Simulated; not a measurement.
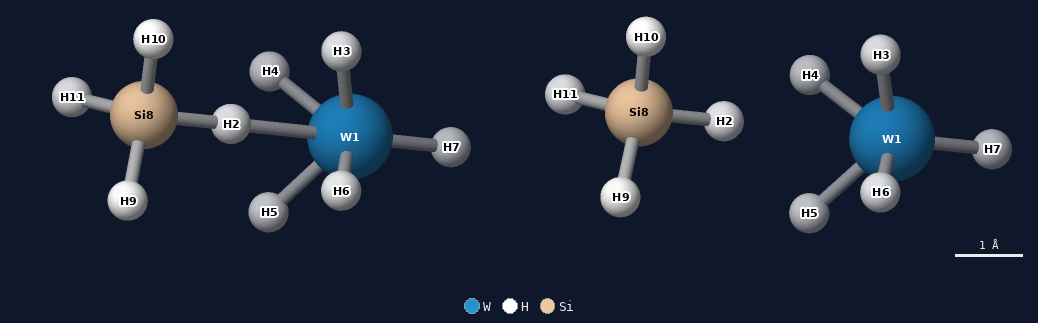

Two geometries of WSiH9 (multiplicity 2), drawn at one scale. One is the start of a relaxation, the other its converged end. A ball-and-stick model, seen at a tilt.

Level of theory: UKS r2SCAN/def2-SVP. Settings: collinear spin; force threshold 0.03 eV/Å; at most 50 steps.

Question: Which of the two is the end point?

Answer: The left one is the relaxed one. The run was meant to prepare an end point of a later path (reaction) calculation, from a guessed geometry; whether the relaxed structure still is that end point isn't judged here. The energy falls by 14.6 kJ/mol in 4 accepted moves (5 points after the start). Largest force component: 0.52 eV/Å at the start, 0.025 eV/Å at the end. The line search rejected the trial step at point 3 of the run, counted from 0. The largest moves after the best rigid fit, 0.45 Å, are those of H2, H9, H10 and H11. Largest moves by element: H 0.45 Å, Si 0.42 Å, W 0.40 Å. Some distances before and after: W1–H2 2.917 → 2.065 Å, W1–Si8 4.389 → 3.572 Å, H2–Si8 1.472 → 1.507 Å, W1–H7 1.730 → 1.747 Å. New bonds form, among them: W1–H2 (2.92 → 2.07 Å). Among the angles between lasting bonds that change: H3–W1–H5 122.2° → 125.1°.

Limits of the set-up: the start holds two separate molecules, 2.6 Å apart at their closest, whose relative position is a soft coordinate and is computed without a dispersion correction.

The r2SCAN/def2-SVP relaxation behind this (11 atoms in its input) took 23 s on 4 threads of Arm Neoverse V2, with a peak memory of 0.24 GiB. Command: `dft run input.yaml --threads 4 --pin off --max-ram 5120MiB --backend cpu --events-out ev --progress --plain --runs-dir out`. The host was shared, so the time is rough. The program was a development build.
